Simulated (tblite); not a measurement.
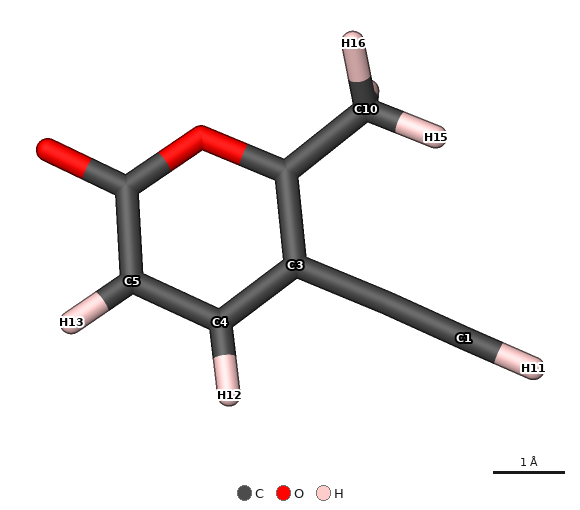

This is the input geometry for a relaxation of C$_{8}$H$_{6}$O$_{2}$. A stick model, seen at a tilt.

Level of theory: GFN2-xTB geometry optimisation, gas phase in tblite.

```xyz
16

C     1.1524    2.5167    1.3149
C     0.8398    1.4727    0.7672
C     0.5308    0.2389    0.1579
C     1.5502   -0.6078   -0.1864
C     1.1893   -1.8135   -0.7818
C    -0.1574   -2.0427   -1.0142
O    -0.5021   -3.1099   -1.5648
O    -1.0892   -1.1883   -0.6720
C    -0.7966   -0.0462   -0.0918
C    -1.9297    0.8526    0.2551
H     1.4142    3.4413    1.7969
H     2.5926   -0.3744    0.0284
H     1.9525   -2.5100   -1.0563
H    -2.4047    1.2767   -0.6663
H    -1.6609    1.6921    0.9259
H    -2.6889    0.2109    0.7759
```

Predict the outcome.

The atom that moves furthest after the best rigid fit is C6 (0.092 Å). By element the largest moves are C 0.092 Å, H 0.068 Å, O 0.064 Å. Among the contacts that change: C6–O8 1.310 → 1.385 Å, C3–C4 1.369 → 1.430 Å, C5–C6 1.386 → 1.445 Å, C6–O7 1.249 → 1.204 Å. Bond angles that change, for instance: C5–C6–O7 118.9° → 126.8°, C5–C6–O8 122.7° → 115.6°, C6–C5–H13 122.9° → 116.2°. Over 38 geometry steps the energy falls by 12.3 kcal/mol. Cost: 0.39 s on 1 thread of Arm Neoverse N1, with other jobs on the host.

History of the run:

```csv
step,"E − E(0), kcal/mol"
0,0.00
1,-5.57
2,-8.63
3,-9.81
4,-11.33
5,-11.54
6,-11.77
7,-12.07
8,-12.13
9,-12.17
10,-12.19
11,-12.21
13,-12.22
14,-12.22
16,-12.23
17,-12.23
19,-12.24
20,-12.24
22,-12.25
23,-12.25
25,-12.25
26,-12.26
28,-12.26
29,-12.26
31,-12.26
32,-12.26
34,-12.26
35,-12.26
37,-12.26
38,-12.27
```

The structure at the end:

```xyz
16

C     1.2005    2.5546    1.3391
C     0.8588    1.5293    0.8169
C     0.5162    0.3058    0.1958
C     1.5417   -0.6172   -0.1794
C     1.2172   -1.7822   -0.7794
C    -0.1592   -2.1264   -1.0524
O    -0.5607   -3.1323   -1.5795
O    -1.0998   -1.1896   -0.6568
C    -0.7815   -0.0339   -0.0680
C    -1.9615    0.8212    0.2507
H     1.4803    3.4558    1.7968
H     2.5693   -0.3573    0.0286
H     1.9576   -2.5043   -1.0814
H    -2.3900    1.2144   -0.6710
H    -1.6680    1.6483    0.8900
H    -2.7285    0.2228    0.7387
```

After the run, drawn alike:

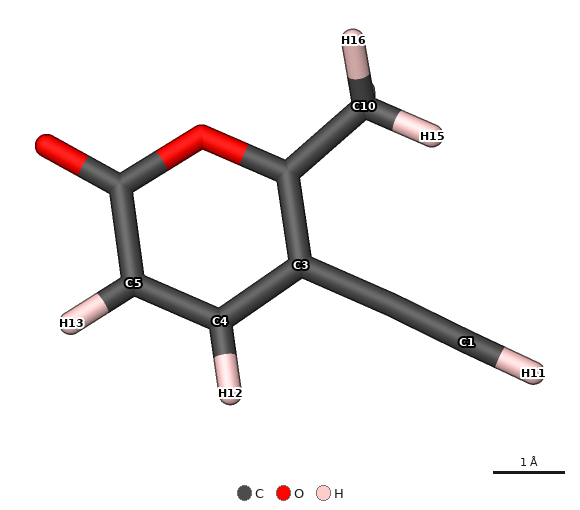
